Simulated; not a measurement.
# Infrared spectrum of Y₂CF₂ from first principles

A single layer of Y₂CF₂ with a hexagonal cell, 5.0 Å from its lowest to its highest nuclei, a = 3.504 Å in the plane. The modes were computed with LDA by linear response. Each line is drawn with a width of 12 cm⁻¹, chosen for the plot; the lines are those of transverse modes.

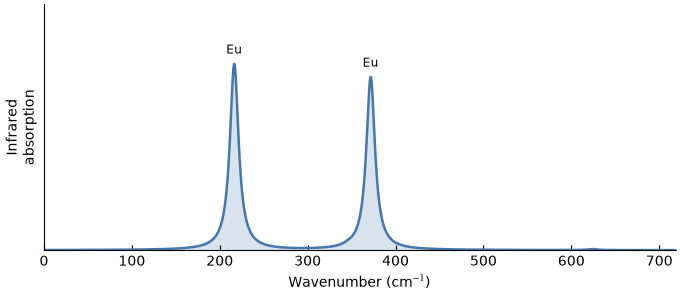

**At which wavenumber is the strongest infrared line?** 216.5 cm⁻¹.

**How many lines does the infrared spectrum show, counting those above 3 % of the strongest?** Two, although there are 12 optical modes at the zone centre.

```
frequency (cm⁻¹)  modes  symmetry  infrared (strongest = 100)
           126.3      2        Eg                           0
           210.7      1       A1g                           0
           216.5      2        Eu                         100
           258.8      2        Eg                           0
           346.2      1       A2u                         0.6
           368.8      1       A1g                           0
           371.7      2        Eu                          93
           624.0      1       A2u                         0.5
```

The run (DFPT phonons, LDA, Y2CF2, 5 atoms, k-mesh 9×9×1, cutoff 420 eV) took 4 min on 2 threads of Arm Neoverse V1, shared host.
